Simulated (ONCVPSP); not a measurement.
# Pseudopotential generation for O: ONCV, LDA (Perdew-Wang 92)

Task: generate the file, and judge it by its errors in other configurations, its logarithmic derivatives, its ghosts and its cutoff.

Method: ONCVPSP 4.0.1.1 (patched build), LDA (Perdew-Wang 92), scalar-relativistic.

### 1 Starting point

Typed settings, in words:

```json
{"element": "oxygen (O, Z = 8)", "type": "optimised norm-conserving Vanderbilt (ONCV)", "frozen core": "[He]", "valence charge": "6", "reference configuration": "2s2 2p4", "partial waves": "2s: rc 0.60 bohr, ncon 4, nbas 7, qcut 11.1 1/bohr, 2 projectors, debl 1.4 Ha; 2p: rc 1.10 bohr, ncon 4, nbas 8, qcut 10 1/bohr, 3 projectors, debl 1.9 Ha", "local potential": "polynomial inside 0.44 bohr (lpopt 5, dvloc0 1 Ha)", "core correction": "polynomial model core, fcfact 0.3"}
```

### 2 The generation run

O.dat reads:

```
# ATOM AND REFERENCE CONFIGURATION
# atsym  z   nc   nv     iexc    psfile
  O 8.00    1    2  -001012      upf
#
#   n    l    f
    1    0    2.00
    2    0    2.00
    2    1    4.00
#
# PSEUDOPOTENTIAL AND OPTIMIZATION
# lmax
    1
#
#   l,   rc,      ep,       ncon, nbas, qcut
    0    0.60    0.00    4    7   11.10
    1    1.10    0.00    4    8   10.00
#
# LOCAL POTENTIAL
# lloc, lpopt,  rc(5),   dvloc0
    4    5    0.44    1.00
#
# VANDERBILT-KLEINMAN-BYLANDER PROJECTORs
# l, nproj, debl
    0    2    1.40
    1    3    1.90
#
# MODEL CORE CHARGE
# icmod, fcfact, rcfact
    1    0.30    0.00
#
# LOG DERIVATIVE ANALYSIS
# epsh1, epsh2, depsh
   -2.00    5.00    0.02
#
# OUTPUT GRID
# rlmax, drl
    6.00    0.01
#
# TEST CONFIGURATIONS
# ncnf
    4
# nvcnf
#   n    l    f
    2
    2    0    2.00
    2    1    3.00
#
    2
    2    0    2.00
    2    1    2.00
#
    2
    2    0    2.00
    2    1    1.00
#
    2
    2    0    1.00
    2    1    5.00
#
```

Started as:

```bash
oncvpsp.x < O.dat > O.out
```

The output, O.out (without the consistency checks and plot data):

```text
ONCVPSP  (Optimized Norm-Conservinng Vanderbilt PSeudopotential)
scalar-relativistic version 4.0.1.1, modified

#   n    l    f        energy (Ha)
    1    0    2.00    -1.8774045E+01
    2    0    2.00    -8.7292515E-01
    2    1    4.00    -3.3800406E-01

Reference configufation results
  iterations    24
  all-electron total energy (Ha)   -7.45263262D+01

Begin loop to  construct optimized pseudo wave functions
and semi-local pseudopoentials for all angular momenta

   Wellstate for l =  0  n =  3
     eigenvalue =   0.5271
     asymptotic potential =   1.0271
     half-point radius =  3.4015

Calculating optimized projector #   1

 for l=   0

    Fraction of norm inside rc  0.112689
    Optimizing pswf for qcut=  11.11 a_B^-1,  ecut=  61.74 Ha
    Residual kinetic energy error=  3.74D-03 Ha

    Energy error per electron        Cutoff
         Ha          eV             Ha
         0.01000     0.27211       27.54
         0.00100     0.02721      260.55
         0.00010     0.00272      343.12
         0.00001     0.00027      496.44

Calculating optimized projector #   2

 for l=   0

    Fraction of norm inside rc  0.026725
    Optimizing pswf for qcut=  11.11 a_B^-1,  ecut=  61.74 Ha
    Residual kinetic energy error=  4.80D-04 Ha

    Energy error per electron        Cutoff
         Ha          eV             Ha
         0.01000     0.27211       21.93
         0.00100     0.02721       40.37
         0.00010     0.00272      416.40
         0.00001     0.00027      504.70

   Wellstate for l =  1  n =  4
     eigenvalue =   1.5620
     asymptotic potential =   2.0620
     half-point radius =  3.9829

   Wellstate for l =  1  n =  4
     eigenvalue =   3.4620
     asymptotic potential =   3.9620
     half-point radius =  2.5522

Calculating optimized projector #   1

 for l=   1

    Fraction of norm inside rc  0.498877
    Optimizing pswf for qcut=   9.98 a_B^-1,  ecut=  49.83 Ha
    Residual kinetic energy error=  9.12D-05 Ha

    Energy error per electron        Cutoff
         Ha          eV             Ha
         0.01000     0.27211       31.60
         0.00100     0.02721       41.01
         0.00010     0.00272       49.46
         0.00001     0.00027      154.56

Calculating optimized projector #   2

 for l=   1

    Fraction of norm inside rc  0.075139
    Optimizing pswf for qcut=   9.98 a_B^-1,  ecut=  49.83 Ha
    Residual kinetic energy error=  8.11D-05 Ha

    Energy error per electron        Cutoff
         Ha          eV             Ha
         0.01000     0.27211       28.75
         0.00100     0.02721       40.15
         0.00010     0.00272       49.03
         0.00001     0.00027       81.29

Calculating optimized projector #   3

 for l=   1

    Fraction of norm inside rc  0.083973
    Optimizing pswf for qcut=   9.98 a_B^-1,  ecut=  49.83 Ha
    Residual kinetic energy error=  3.77D-04 Ha

    Energy error per electron        Cutoff
         Ha          eV             Ha
         0.01000     0.27211       34.81
         0.00100     0.02721       45.80
         0.00010     0.00272       55.75
         0.00001     0.00027      117.51

Construct Vanderbilt / Kleinmman-Bylander projectors

B matrix Hermiticity error, ll=   0
   1   2    5.3720E-05

  Orthonormal projector coefficients -1.1651E+02  1.2739E+01

B matrix Hermiticity error, ll=   1
   1   2   -8.3899E-05
   1   3   -1.9413E-04
   2   3   -5.6829E-05

  Orthonormal projector coefficients  1.6387E+01 -4.6934E+00 -3.1649E+00

Model core correction analysis
  based on d2Exc/dn_idn_j

d2excae - all-electron derivatives

   -3.469755D-02   -2.963761D-02
   -2.963870D-02   -2.843525D-02

d2excps - pseudofunction derivatives with no core correction

   -3.571899D-02   -3.281352D-02
   -3.281413D-02   -3.157691D-02

rms 2nd derivative error    2.787614E-03

Polynomial model core charge

d2excps - pseudofunction derivatives with core correction

   -3.424078D-02   -3.098145D-02
   -3.098230D-02   -2.918822D-02

rms 2nd derivative error    1.047233E-03

Pseudoatom total energy  -15.782488

Diagnostic tests using Vanderbilt-Kleinman-Bylander pseudopotentials
  1 or more projectors used as specified by nproj input data

   l    rcore       rmatch      e in        delta e   norm test  slope test

   0   0.6031116   0.6214234  -0.8729252   0.0000127   1.0000641   1.0000453
   0   0.6031116   0.6214234   0.5270748   0.0001243   1.0003040   1.0003040

   1   1.1035545   1.1370608  -0.3380041  -0.0000061   1.0000435   1.0000617
   1   1.1035545   1.1370608   1.5619959  -0.0000037   1.0001560   1.0001560
   1   1.1035545   1.1370608   3.4619959   0.0000297   1.0002159   1.0002159

 Testing for bound ghosts
   n   l    E NL Schr. Eq   E Basis Diag.   E Cutoff

       0                      -14.843106    509.62  WARNING - GHOST(-)
   1   0       -0.872912       -0.473036    509.62

   2   1       -0.338010       -0.312096    323.59

 Testing for highly-localized positive-energy ghosts
       l    <radius>/rc     E Basis Diag.   E Cutoff

       0        0.916433      240.029647    509.62  WARNING - GHOST(+)

Test configuration 0

   n   l     f        eae           eps        diff
   1   0  2.0000  -18.77404474
   2   0  2.0000   -0.87292515   -0.87291248    1.27D-05
   2   1  4.0000   -0.33800406   -0.33801015   -6.09D-06

    Total energies and differences
      AE_ref= -7.45263262D+01  AE_tst= -7.45263262D+01  dif=  0.00D+00
      PS_ref= -1.57824884D+01  PS_tst= -1.57824884D+01  dif=  1.60D-14
      PSP excitation error= -1.60D-14

Test configuration 1

   n   l     f        eae           eps        diff
   1   0  2.0000  -19.46682094
   2   0  2.0000   -1.44792827   -1.44802433   -9.61D-05
   2   1  3.0000   -0.90366975   -0.90298822    6.82D-04

    Total energies and differences
      AE_ref= -7.45263262D+01  AE_tst= -7.39168521D+01  dif=  6.09D-01
      PS_ref= -1.57824884D+01  PS_tst= -1.51732164D+01  dif=  6.09D-01
      PSP excitation error=  2.02D-04

Test configuration 2

   n   l     f        eae           eps        diff
   1   0  2.0000  -20.35414580
   2   0  2.0000   -2.13229951   -2.13149525    8.04D-04
   2   1  2.0000   -1.59331328   -1.58980976    3.50D-03

    Total energies and differences
      AE_ref= -7.45263262D+01  AE_tst= -7.26779270D+01  dif=  1.85D+00
      PS_ref= -1.57824884D+01  PS_tst= -1.39360808D+01  dif=  1.85D+00
      PSP excitation error=  1.99D-03

Test configuration 3

   n   l     f        eae           eps        diff
   1   0  2.0000  -21.42043782
   2   0  2.0000   -2.90719435   -2.90294784    4.25D-03
   2   1  1.0000   -2.39037665   -2.37968896    1.07D-02

    Total energies and differences
      AE_ref= -7.45263262D+01  AE_tst= -7.06945413D+01  dif=  3.83D+00
      PS_ref= -1.57824884D+01  PS_tst= -1.19592551D+01  dif=  3.82D+00
      PSP excitation error=  8.55D-03

Test configuration 4

   n   l     f        eae           eps        diff
   1   0  2.0000  -18.79640493
   2   0  1.0000   -0.88977606   -0.88901187    7.64D-04
   2   1  5.0000   -0.35267033   -0.35299107   -3.21D-04

    Total energies and differences
      AE_ref= -7.45263262D+01  AE_tst= -7.39903138D+01  dif=  5.36D-01
      PS_ref= -1.57824884D+01  PS_tst= -1.52470213D+01  dif=  5.35D-01
      PSP excitation error=  5.45D-04
```

It took 2.3 s on 1 thread of Intel Xeon 6975P-C, shared host.

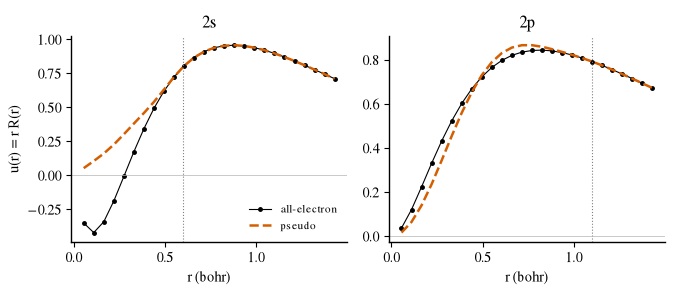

Bound waves of the atom and their pseudo partners (2s, 2p), with the matching radii dotted. The curves join 26 sampled radii.

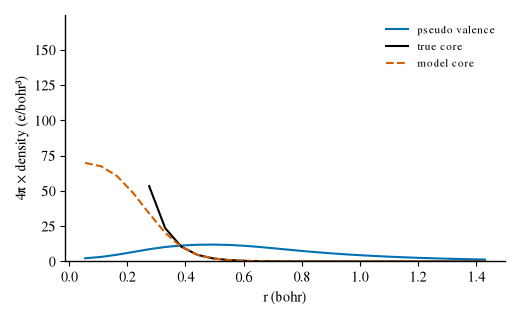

Valence density, true core and model core. The true core is left out near the nucleus, where the program caps it.

### 3 The configuration tests of the same run

Excitation and ionisation energies from 2s2 2p4, with the error of the potential.

| valence configuration | charge | ΔE all-electron (eV) | error AE − PS (meV) |
| --- | --- | --- | --- |
| 2s2 2p3 | +1 | 16.585 | +5.5 |
| 2s2 2p2 | +2 | 50.297 | +54 |
| 2s2 2p1 | +3 | 104.268 | +233 |
| 2s1 2p5 | 0 | 14.586 | +15 |

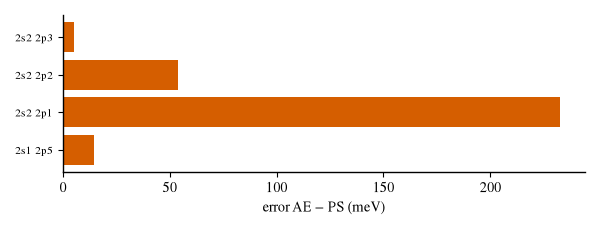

Error of the potential in each test configuration.

### 4 Does it scatter like the atom?

Taken from the files of the generation run. The phase is arctan(r·R′/R) of the radial function R, unwrapped, with energies in Ha. A pole is an energy at which the radial function vanishes at the test radius. The pseudo phase is shifted by a multiple of π to meet the all-electron one at the reference energy. Levels narrower than the energy grid can be missing from the poles. The last column is the largest difference on the grid between −0.5 and +0.5 Ha.

| channel | radius (bohr) | reference (Ha) | poles AE | poles PS | window around the reference with phases within 0.05 rad (Ha) | largest difference near zero (rad) |
| --- | --- | --- | --- | --- | --- | --- |
| s | 0.61 | -0.87 | none | none | the whole range | 0.000 |
| p | 1.12 | -0.34 | 1.81 | 1.81 | the whole range | 0.000 |

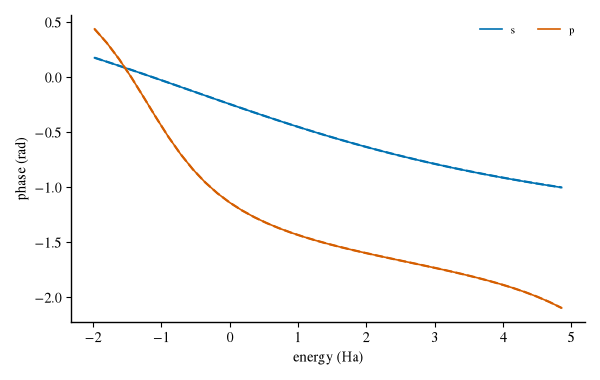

All-electron (solid) and pseudo (dashed) phases against energy.

### 5 Plane-wave cutoff and ghosts

From the same output: the cutoffs (Ha) at which the residual kinetic energy of the hardest occupied pseudo-wave falls to 1 and 0.1 mHa per electron are 261 Ha and 343 Ha.

The program's own ghost test: GHOST(-) flagged for s at -403.9 eV; GHOST(+) flagged for s at 6531.5 eV.

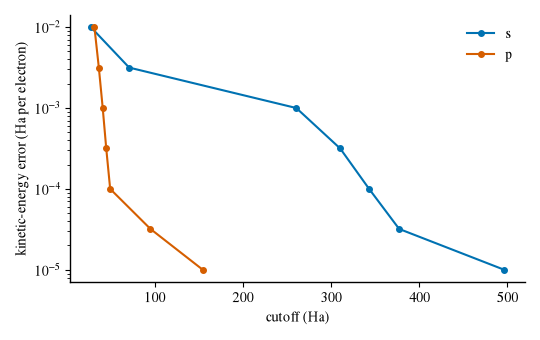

Convergence profile of the first projector's wave in each channel.

### 6 Summary of results

```
                                                quantity                  value
  cutoffs for 1 and 0.1 mHa per electron, occupied waves      261 Ha and 343 Ha
                                            bound ghosts        s at -403.90 eV
                                          GHOST(+) flags           s at 6532 eV
                            largest test error (AE − PS)  +233 meV, for 2s2 2p1
largest phase difference near zero energy, channels read              0.000 rad
 rms error of d²Exc/dn², without and with the model core      2.79 and 1.05 mHa
```

**Reading.** It has a bound ghost (s), a state that the atom doesn't have, and that rules the file out. The worst unpolarised test, 2s2 2p1, is off by 233 meV on 104.3 eV; by total energies transferability rates as fair for so large an energy. That test lies far up in energy; among those under 40 eV, nearer to bonding, the largest error is 15 meV. By its cutoff, 261 Ha for the looser tolerance, it is very hard. At the looser tolerance the 2s wave is the slowest; 2p needs 41 Ha. Near zero energy the phases of the channels with partial waves agree within 0.001 rad. The program also flags highly localised states, GHOST(+) (s). All of this concerns the isolated atom, not yet a solid.
